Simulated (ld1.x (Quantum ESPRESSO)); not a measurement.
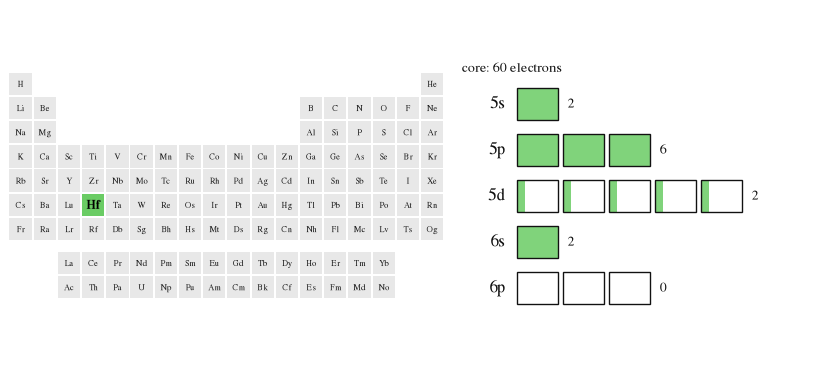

*Left, the place of hafnium in the periodic table; right, the valence shells of the reference configuration: a box for each of the 2l + 1 orbitals, shaded by the share of the shell that is filled, with the electron count at the right.*

## Hf: pseudopotential generation (part 1 of 2)

Hafnium (Hf, Z = 72), core [Kr] 4d10 4f14, reference valence 5s2 5p6 5d2 6s2 6p0, valence charge 12. Computed at this level: PAW potential, PBEsol, scalar-relativistic, made with ld1.x (Quantum ESPRESSO) 7.5.

## Log
```
     Program LD1 v.7.5
     --------------------------- All-electron run ----------------------------

     Hf
     scalar relativistic calculation

     atomic number is 72.00
     dft =PBESOL   lsd =0 sic =0 latt =0  beta=0.20 tr2=1.0E-14
     Exchange-correlation= PBESOL
                           (   1   4  10   8   0   0   0)
     mesh =1271 r(mesh) =  99.31870 a.u. xmin = -7.00 dx = 0.01250
     1 Ry =  13.60569312 eV, c = 137.03599908

     n l     nl                  e(Ry)          e(Ha)          e(eV)
     1 0     1S 1( 2.00)     -4796.7939     -2398.3969    -65263.7055
     2 0     2S 1( 2.00)      -820.3622      -410.1811    -11161.5962
     2 1     2P 1( 6.00)      -720.3752      -360.1876     -9801.2035
     3 0     3S 1( 2.00)      -186.9045       -93.4523     -2542.9654
     3 1     3P 1( 6.00)      -157.0399       -78.5200     -2136.6369
     4 0     4S 1( 2.00)       -37.6315       -18.8158      -512.0027
     4 1     4P 1( 6.00)       -27.8339       -13.9169      -378.6989
     3 2     3D 1(10.00)      -121.6905       -60.8453     -1655.6841
     5 0     5S 1( 2.00)        -4.9274        -2.4637       -67.0408
     5 1     5P 1( 6.00)        -2.6158        -1.3079       -35.5894
     4 2     4D 1(10.00)       -15.1783        -7.5891      -206.5111
     4 3     4F 1(14.00)        -1.2392        -0.6196       -16.8599
     5 2     5D 1( 2.00)        -0.1995        -0.0997        -2.7141
     6 0     6S 1( 2.00)        -0.3771        -0.1885        -5.1307
     6 1     6P 1( 0.00)        -0.1007        -0.0503        -1.3700

     final scf error:  6.9E-15 reached in  28 iterations

     Etot =  -30147.327533 Ry,  -15073.663767 Ha, -410175.286894 eV

     Ekin =   33034.001472 Ry,   16517.000736 Ha,  449450.486647 eV
     Encl =  -74387.071457 Ry,  -37193.535729 Ha,-1012087.666563 eV
     Eh   =   11811.775690 Ry,    5905.887845 Ha,  160707.395271 eV
     Exc  =    -606.033237 Ry,    -303.016619 Ha,   -8245.502249 eV

     normalization and overlap integrals

     s(1S/1S) =  1.000000  <r> =   0.0190  <r2> =    0.0005  r(max) =   0.0120
     s(2S/2S) =  1.000000  <r> =   0.0804  <r2> =    0.0076  r(max) =   0.0679
     s(2P/2P) =  1.000000  <r> =   0.0717  <r2> =    0.0063  r(max) =   0.0556
     s(3S/3S) =  1.000000  <r> =   0.2087  <r2> =    0.0498  r(max) =   0.1917
     s(3P/3P) =  1.000000  <r> =   0.2086  <r2> =    0.0504  r(max) =   0.1893
     s(4S/4S) =  1.000000  <r> =   0.4683  <r2> =    0.2477  r(max) =   0.4375
     s(4P/4P) =  1.000000  <r> =   0.4978  <r2> =    0.2820  r(max) =   0.4599
     s(3D/3D) =  1.000000  <r> =   0.1890  <r2> =    0.0419  r(max) =   0.1550
     s(5S/5S) =  1.000000  <r> =   1.1347  <r2> =    1.4492  r(max) =   1.0109
     s(5P/5P) =  1.000000  <r> =   1.3424  <r2> =    2.0513  r(max) =   1.1599
     s(4D/4D) =  1.000000  <r> =   0.5353  <r2> =    0.3325  r(max) =   0.4716
     s(4F/4F) =  1.000000  <r> =   0.6774  <r2> =    0.5955  r(max) =   0.4542
     s(5D/5D) =  1.000000  <r> =   2.5039  <r2> =    7.8670  r(max) =   1.6876
     s(6S/6S) =  1.000000  <r> =   3.4362  <r2> =   13.4643  r(max) =   2.8888
     s(6P/6P) =  1.000000  <r> =   5.0709  <r2> =   30.0624  r(max) =   4.0484

     ------------------------ End of All-electron run ------------------------

     --------------------- Generating PAW atomic setup --------------------

      Generating local potential from pseudized AE potential:
      Matching radius rcloc =   2.3500

      Local pseudo, rcloc= 2.336 Estimated cut-off energy=     4.54 Ry

      Computing core charge for PAW:

       r > 0.90 : true rho core
       r < 0.90 : rho core = a sin(br)/r    a=  30.65  b=   2.92

      Integrated core pseudo-charge :  13.61
      Wfc-us  5S rcutus= 2.278  Estimated cut-off energy=    11.22 Ry
      Wfc-us  6S rcutus= 2.278  Estimated cut-off energy=    22.87 Ry
      Wfc-us  5P rcutus= 2.278  Estimated cut-off energy=    16.64 Ry
      Wfc-us  6P rcutus= 2.278  Estimated cut-off energy=    31.08 Ry
      Wfc-us  5D rcutus= 3.233  Estimated cut-off energy=    11.11 Ry
      Wfc-us  5D rcutus= 3.233  Estimated cut-off energy=    20.70 Ry

     Required augmentation: BESSEL   radius:    1.450000
     Suggested rho cutoff for augmentation:  47.06 Ry

     Estimated PAW energy = -686.552552 Ryd

     The PAW screened D coefficients
    -1.45777     1.79247     0.00000     0.00000     0.00000     0.00000
     1.79247     1.18264     0.00000     0.00000     0.00000     0.00000
     0.00000     0.00000    -1.51460     0.07378     0.00000     0.00000
     0.00000     0.00000     0.07378    -0.19279     0.00000     0.00000
     0.00000     0.00000     0.00000     0.00000    -0.23570     0.00120
     0.00000     0.00000     0.00000     0.00000     0.00120    -1.02238

     The PAW descreened D coefficients (US)
     1.59928    -0.74461     0.00000     0.00000     0.00000     0.00000
    -0.74461    -1.85078     0.00000     0.00000     0.00000     0.00000
     0.00000     0.00000     1.75964    -0.97539     0.00000     0.00000
     0.00000     0.00000    -0.97539    -1.29297     0.00000     0.00000
     0.00000     0.00000     0.00000     0.00000     3.26411    -0.99499
     0.00000     0.00000     0.00000     0.00000    -0.99499    -6.56413

     ------------------- End of pseudopotential generation -------------------

     --------------------------- All-electron run ----------------------------

     Hf
     scalar relativistic calculation

     atomic number is 72.00
     dft = SLA  PW   PSX  PSC   lsd =0 sic =0 latt =0  beta=0.20 tr2=1.0E-14
     Exchange-correlation=  SLA  PW   PSX  PSC
                           (   1   4  10   8   0   0   0)
     mesh =1271 r(mesh) =  99.31870 a.u. xmin = -7.00 dx = 0.01250
     1 Ry =  13.60569312 eV, c = 137.03599908

     n l     nl                  e(Ry)          e(Ha)          e(eV)
     1 0     1S 1( 2.00)     -4796.7939     -2398.3969    -65263.7055
     2 0     2S 1( 2.00)      -820.3622      -410.1811    -11161.5962
     2 1     2P 1( 6.00)      -720.3752      -360.1876     -9801.2035
     3 0     3S 1( 2.00)      -186.9045       -93.4523     -2542.9654
     3 1     3P 1( 6.00)      -157.0399       -78.5200     -2136.6369
     4 0     4S 1( 2.00)       -37.6315       -18.8158      -512.0027
     4 1     4P 1( 6.00)       -27.8339       -13.9169      -378.6989
     3 2     3D 1(10.00)      -121.6905       -60.8453     -1655.6841
     5 0     5S 1( 2.00)        -4.9274        -2.4637       -67.0408
     5 1     5P 1( 6.00)        -2.6158        -1.3079       -35.5894
     4 2     4D 1(10.00)       -15.1783        -7.5891      -206.5111
     4 3     4F 1(14.00)        -1.2392        -0.6196       -16.8599
     5 2     5D 1( 2.00)        -0.1995        -0.0997        -2.7141
     6 0     6S 1( 2.00)        -0.3771        -0.1885        -5.1307
     6 1     6P 1( 0.00)        -0.1007        -0.0503        -1.3700

     final scf error:  6.9E-15 reached in  28 iterations

     Etot =  -30147.327533 Ry,  -15073.663767 Ha, -410175.286894 eV

     Ekin =   33034.001472 Ry,   16517.000736 Ha,  449450.486647 eV
     Encl =  -74387.071457 Ry,  -37193.535729 Ha,-1012087.666563 eV
     Eh   =   11811.775690 Ry,    5905.887845 Ha,  160707.395271 eV
     Exc  =    -606.033237 Ry,    -303.016619 Ha,   -8245.502249 eV

     normalization and overlap integrals

     s(1S/1S) =  1.000000  <r> =   0.0190  <r2> =    0.0005  r(max) =   0.0120
     s(2S/2S) =  1.000000  <r> =   0.0804  <r2> =    0.0076  r(max) =   0.0679
     s(2P/2P) =  1.000000  <r> =   0.0717  <r2> =    0.0063  r(max) =   0.0556
     s(3S/3S) =  1.000000  <r> =   0.2087  <r2> =    0.0498  r(max) =   0.1917
     s(3P/3P) =  1.000000  <r> =   0.2086  <r2> =    0.0504  r(max) =   0.1893
     s(4S/4S) =  1.000000  <r> =   0.4683  <r2> =    0.2477  r(max) =   0.4375
     s(4P/4P) =  1.000000  <r> =   0.4978  <r2> =    0.2820  r(max) =   0.4599
     s(3D/3D) =  1.000000  <r> =   0.1890  <r2> =    0.0419  r(max) =   0.1550
     s(5S/5S) =  1.000000  <r> =   1.1347  <r2> =    1.4492  r(max) =   1.0109
     s(5P/5P) =  1.000000  <r> =   1.3424  <r2> =    2.0513  r(max) =   1.1599
     s(4D/4D) =  1.000000  <r> =   0.5353  <r2> =    0.3325  r(max) =   0.4716
     s(4F/4F) =  1.000000  <r> =   0.6774  <r2> =    0.5955  r(max) =   0.4542
     s(5D/5D) =  1.000000  <r> =   2.5039  <r2> =    7.8670  r(max) =   1.6876
     s(6S/6S) =  1.000000  <r> =   3.4362  <r2> =   13.4643  r(max) =   2.8888
     s(6P/6P) =  1.000000  <r> =   5.0709  <r2> =   30.0624  r(max) =   4.0484

     ------------------------ End of All-electron run ------------------------

     Computing logarithmic derivative in   3.50645
     Computing logarithmic derivative in   3.50645
     Computing the partial wave expansion
     R is outside the sphere for l=    0 j= 0.00
     R is outside the sphere for l=    0 j= 0.00
     R is outside the sphere for l=    1 j= 0.00
     R is outside the sphere for l=    1 j= 0.00
     R is outside the sphere for l=    2 j= 0.00
     R is outside the sphere for l=    2 j= 0.00

     ---------------------- Testing the pseudopotential ----------------------

     Hf
     scalar relativistic calculation

     atomic number is 72.00   valence charge is 12.00
     dft = SLA  PW   PSX  PSC   lsd =0 sic =0 latt =0  beta=0.20 tr2=1.0E-14
     mesh =1271 r(mesh) =  99.31870 xmin = -7.00 dx = 0.01250

     n l     nl             e AE (Ry)        e PS (Ry)    De AE-PS (Ry)
     1 0     5S   1( 2.00)       -4.92741       -4.92738       -0.00003
     2 1     5P   1( 6.00)       -2.61577       -2.61575       -0.00002
     3 2     5D   1( 2.00)       -0.19948       -0.19947       -0.00001
     2 0     6S   1( 2.00)       -0.37710       -0.37708       -0.00002
     3 1     6P   1( 0.00)       -0.10069       -0.10067       -0.00002

     eps = 9.4E-15  iter = 55

     Etot =  -30147.327533 Ry,  -15073.663767 Ha, -410175.286894 eV
     Etotps =  -686.552478 Ry,    -343.276239 Ha,   -9341.022325 eV

     Ekin =     200.306440 Ry,     100.153220 Ha,    2725.307954 eV
     Encl =    -355.939648 Ry,    -177.969824 Ha,   -4842.805615 eV
     Ehrt =      75.113926 Ry,      37.556963 Ha,    1021.977032 eV
     Ecxc =    -606.033197 Ry,    -303.016598 Ha,   -8245.501696 eV

     ---------------------- End of pseudopotential test ----------------------
```

## Output of the test run (extracts)
```
     ---------------------- Testing the pseudopotential ----------------------

     Hf
     scalar relativistic calculation

     atomic number is 72.00   valence charge is 12.00
     dft =SLA  PW   PSX  PSC   lsd =0 sic =0 latt =0  beta=0.20 tr2=1.0E-14
     mesh =1271 r(mesh) =  99.31870 xmin = -7.00 dx = 0.01250

     n l     nl             e AE (Ry)        e PS (Ry)    De AE-PS (Ry)
     1 0     5S   1( 2.00)       -4.92741       -4.92738       -0.00003
     2 1     5P   1( 6.00)       -2.61577       -2.61575       -0.00002
     3 2     5D   1( 2.00)       -0.19948       -0.19947       -0.00001
     2 0     6S   1( 2.00)       -0.37710       -0.37708       -0.00002
     3 1     6P   1( 0.00)       -0.10069       -0.10067       -0.00002

     eps = 9.0E-15  iter =113

     Etot =  -30147.327533 Ry,  -15073.663767 Ha, -410175.286894 eV
     Etotps =  -686.552478 Ry,    -343.276239 Ha,   -9341.022325 eV

     Ekin =     200.306440 Ry,     100.153220 Ha,    2725.307953 eV
     Encl =    -355.939648 Ry,    -177.969824 Ha,   -4842.805615 eV
     Ehrt =      75.113926 Ry,      37.556963 Ha,    1021.977033 eV
     Ecxc =    -606.033197 Ry,    -303.016598 Ha,   -8245.501696 eV

     ---------------------- End of pseudopotential test ----------------------

     ---------------------- Testing the pseudopotential ----------------------

     Hf
     scalar relativistic calculation

     atomic number is 72.00   valence charge is 12.00
     dft =SLA  PW   PSX  PSC   lsd =0 sic =0 latt =0  beta=0.20 tr2=1.0E-14
     mesh =1271 r(mesh) =  99.31870 xmin = -7.00 dx = 0.01250

     n l     nl             e AE (Ry)        e PS (Ry)    De AE-PS (Ry)
     1 0     5S   1( 2.00)       -5.43843       -5.43401       -0.00442
     2 1     5P   1( 6.00)       -3.12754       -3.12388       -0.00367
     3 2     5D   1( 2.00)       -0.67976       -0.67885       -0.00091
     2 0     6S   1( 1.00)       -0.80898       -0.80781       -0.00118
     3 1     6P   1( 0.00)       -0.46543       -0.46437       -0.00106

     eps = 8.9E-15  iter =149

     Etot =  -30146.738930 Ry,  -15073.369465 Ha, -410167.278537 eV
     Etotps =  -685.964211 Ry,    -342.982105 Ha,   -9333.018544 eV
     dEtot_ae =       0.588603 Ry
     dEtot_ps =       0.588267 Ry,   Delta E=       0.000336 Ry

     Ekin =     200.085533 Ry,     100.042767 Ha,    2722.302363 eV
     Encl =    -349.675561 Ry,    -174.837781 Ha,   -4757.578381 eV
     Ehrt =      69.347582 Ry,      34.673791 Ha,     943.521913 eV
     Ecxc =    -605.721764 Ry,    -302.860882 Ha,   -8241.264439 eV

     ---------------------- End of pseudopotential test ----------------------

     ---------------------- Testing the pseudopotential ----------------------

     Hf
     scalar relativistic calculation

     atomic number is 72.00   valence charge is 12.00
     dft =SLA  PW   PSX  PSC   lsd =0 sic =0 latt =0  beta=0.20 tr2=1.0E-14
     mesh =1271 r(mesh) =  99.31870 xmin = -7.00 dx = 0.01250

     n l     nl             e AE (Ry)        e PS (Ry)    De AE-PS (Ry)
     1 0     5S   1( 2.00)       -6.03507       -6.03398       -0.00108
     2 1     5P   1( 6.00)       -3.72237       -3.72218       -0.00019
     3 2     5D   1( 2.00)       -1.22693       -1.23101        0.00408
     2 0     6S   1( 0.00)       -1.27842       -1.27865        0.00023
     3 1     6P   1( 0.00)       -0.87096       -0.86997       -0.00099

     eps = 1.3E-15  iter = 34

     Etot =  -30145.698005 Ry,  -15072.849003 Ha, -410153.116035 eV
     Etotps =  -684.924152 Ry,    -342.462076 Ha,   -9318.867825 eV
     dEtot_ae =       1.629528 Ry
     dEtot_ps =       1.628326 Ry,   Delta E=       0.001202 Ry

     Ekin =     200.007569 Ry,     100.003785 Ha,    2721.241609 eV
     Encl =    -342.645452 Ry,    -171.322726 Ha,   -4661.928865 eV
     Ehrt =      63.106709 Ry,      31.553355 Ha,     858.610522 eV
     Ecxc =    -605.392979 Ry,    -302.696489 Ha,   -8236.791091 eV

     ---------------------- End of pseudopotential test ----------------------

     ---------------------- Testing the pseudopotential ----------------------

     Hf
     scalar relativistic calculation

     atomic number is 72.00   valence charge is 12.00
     dft =SLA  PW   PSX  PSC   lsd =0 sic =0 latt =0  beta=0.20 tr2=1.0E-14
     mesh =1271 r(mesh) =  99.31870 xmin = -7.00 dx = 0.01250

     n l     nl             e AE (Ry)        e PS (Ry)    De AE-PS (Ry)
     1 0     5S   1( 2.00)       -6.93224       -6.95098        0.01875  !
     2 1     5P   1( 6.00)       -4.59757       -4.62006        0.02248  !
     3 2     5D   1( 1.00)       -1.99168       -2.01397        0.02229  !
     2 0     6S   1( 0.00)       -1.89303       -1.91180        0.01877  !
     3 1     6P   1( 0.00)       -1.40130       -1.41761        0.01631  !

     eps = 9.0E-15  iter = 55

     Etot =  -30144.097638 Ry,  -15072.048819 Ha, -410131.341933 eV
     Etotps =  -683.309915 Ry,    -341.654958 Ha,   -9296.905013 eV
     dEtot_ae =       3.229895 Ry
     dEtot_ps =       3.242563 Ry,   Delta E=      -0.012668 Ry

     Ekin =     202.467500 Ry,     101.233750 Ha,    2754.710666 eV
     Encl =    -335.536767 Ry,    -167.768383 Ha,   -4565.210280 eV
     Ehrt =      54.482238 Ry,      27.241119 Ha,     741.268605 eV
     Ecxc =    -604.722885 Ry,    -302.361443 Ha,   -8227.674004 eV

     ---------------------- End of pseudopotential test ----------------------

     ---------------------- Testing the pseudopotential ----------------------

     Hf
     scalar relativistic calculation

     atomic number is 72.00   valence charge is 12.00
     dft =SLA  PW   PSX  PSC   lsd =0 sic =0 latt =0  beta=0.20 tr2=1.0E-14
     mesh =1271 r(mesh) =  99.31870 xmin = -7.00 dx = 0.01250

     n l     nl             e AE (Ry)        e PS (Ry)    De AE-PS (Ry)
     1 0     5S   1( 2.00)       -4.82454       -4.82861        0.00407
     2 1     5P   1( 6.00)       -2.52090       -2.52416        0.00327
     3 2     5D   1( 3.00)       -0.14697       -0.14726        0.00029
     2 0     6S   1( 1.00)       -0.34951       -0.35091        0.00140
     3 1     6P   1( 0.00)       -0.09180       -0.09257        0.00077

     eps = 3.6E-15  iter = 37

     Etot =  -30147.136839 Ry,  -15073.568420 Ha, -410172.692374 eV
     Etotps =  -686.361228 Ry,    -343.180614 Ha,   -9338.420235 eV
     dEtot_ae =       0.190694 Ry
     dEtot_ps =       0.191250 Ry,   Delta E=      -0.000556 Ry

     Ekin =     198.204525 Ry,      99.102263 Ha,    2696.709948 eV
     Encl =    -354.530144 Ry,    -177.265072 Ha,   -4823.628336 eV
     Ehrt =      76.077520 Ry,      38.038760 Ha,    1035.087385 eV
     Ecxc =    -606.113129 Ry,    -303.056565 Ha,   -8246.589232 eV

     ---------------------- End of pseudopotential test ----------------------

     ---------------------- Testing the pseudopotential ----------------------

     Hf
     scalar relativistic calculation

     atomic number is 72.00   valence charge is 12.00
     dft =SLA  PW   PSX  PSC   lsd =0 sic =0 latt =0  beta=0.20 tr2=1.0E-14
     mesh =1271 r(mesh) =  99.31870 xmin = -7.00 dx = 0.01250

     n l     nl             e AE (Ry)        e PS (Ry)    De AE-PS (Ry)
     1 0     5S   1( 2.00)       -5.18124       -5.16787       -0.01337  !
     2 1     5P   1( 6.00)       -2.85743       -2.85102       -0.00641  !
     3 2     5D   1( 1.00)       -0.36789       -0.36968        0.00179
     2 0     6S   1( 2.00)       -0.48357       -0.48470        0.00113
     3 1     6P   1( 1.00)       -0.16769       -0.16645       -0.00124

     eps = 3.6E-13  iter =201

     Etot =  -30147.179984 Ry,  -15073.589992 Ha, -410173.279391 eV
     Etotps =  -686.404094 Ry,    -343.202047 Ha,   -9339.003462 eV
     dEtot_ae =       0.147549 Ry
     dEtot_ps =       0.148384 Ry,   Delta E=      -0.000835 Ry

     Ekin =     204.720070 Ry,     102.360035 Ha,    2785.358450 eV
     Encl =    -357.864762 Ry,    -178.932381 Ha,   -4868.998135 eV
     Ehrt =      72.619140 Ry,      36.309570 Ha,     988.033730 eV
     Ecxc =    -605.878542 Ry,    -302.939271 Ha,   -8243.397508 eV

     ---------------------- End of pseudopotential test ----------------------

     ---------------------- Testing the pseudopotential ----------------------

     Hf
     scalar relativistic calculation

     atomic number is 72.00   valence charge is 12.00
     dft =SLA  PW   PSX  PSC   lsd =0 sic =0 latt =0  beta=0.20 tr2=1.0E-14
     mesh =1271 r(mesh) =  99.31870 xmin = -7.00 dx = 0.01250

     n l     nl             e AE (Ry)        e PS (Ry)    De AE-PS (Ry)
     1 0     5S   1( 2.00)       -5.17062       -5.16826       -0.00235
     2 1     5P   1( 6.00)       -2.85962       -2.85765       -0.00198
     3 2     5D   1( 2.00)       -0.42968       -0.42903       -0.00065
     2 0     6S   1( 1.50)       -0.58672       -0.58620       -0.00052
     3 1     6P   1( 0.00)       -0.27586       -0.27551       -0.00034

     eps = 3.8E-15  iter =141

     Etot =  -30147.087280 Ry,  -15073.543640 Ha, -410172.018079 eV
     Etotps =  -686.312270 Ry,    -343.156135 Ha,   -9337.754128 eV
     dEtot_ae =       0.240253 Ry
     dEtot_ps =       0.240208 Ry,   Delta E=       0.000045 Ry

     Ekin =     200.180147 Ry,     100.090074 Ha,    2723.589653 eV
     Encl =    -352.917352 Ry,    -176.458676 Ha,   -4801.685193 eV
     Ehrt =      72.306887 Ry,      36.153443 Ha,     983.785310 eV
     Ecxc =    -605.881951 Ry,    -302.940976 Ha,   -8243.443897 eV

     ---------------------- End of pseudopotential test ----------------------

     ---------------------- Testing the pseudopotential ----------------------

     Hf
     scalar relativistic calculation

     atomic number is 72.00   valence charge is 12.00
     dft =SLA  PW   PSX  PSC   lsd =0 sic =0 latt =0  beta=0.20 tr2=1.0E-14
     mesh =1271 r(mesh) =  99.31870 xmin = -7.00 dx = 0.01250

     n l     nl             e AE (Ry)        e PS (Ry)    De AE-PS (Ry)
     1 0     5S   1( 2.00)       -5.03654       -5.03281       -0.00372
     2 1     5P   1( 6.00)       -2.72440       -2.72217       -0.00223
     3 2     5D   1( 2.00)       -0.28727       -0.28793        0.00067
     2 0     6S   1( 1.00)       -0.44299       -0.44285       -0.00014
     3 1     6P   1( 1.00)       -0.15163       -0.15127       -0.00035

     eps = 9.2E-15  iter = 93

     Etot =  -30147.043629 Ry,  -15073.521815 Ha, -410171.424187 eV
     Etotps =  -686.268422 Ry,    -343.134211 Ha,   -9337.157553 eV
     dEtot_ae =       0.283904 Ry
     dEtot_ps =       0.284056 Ry,   Delta E=      -0.000152 Ry

     Ekin =     201.078462 Ry,     100.539231 Ha,    2735.811843 eV
     Encl =    -355.310456 Ry,    -177.655228 Ha,   -4834.245024 eV
     Ehrt =      73.928272 Ry,      36.964136 Ha,    1005.845388 eV
     Ecxc =    -605.964701 Ry,    -302.982350 Ha,   -8244.569759 eV

     ---------------------- End of pseudopotential test ----------------------
```

(Continued in part 2.) Outcome of the run: generated, but the overlap operator is not positive, so unusable.

Time and hardware: the calculation behind this took 7.7 s of wall time on one thread (processor not recorded).
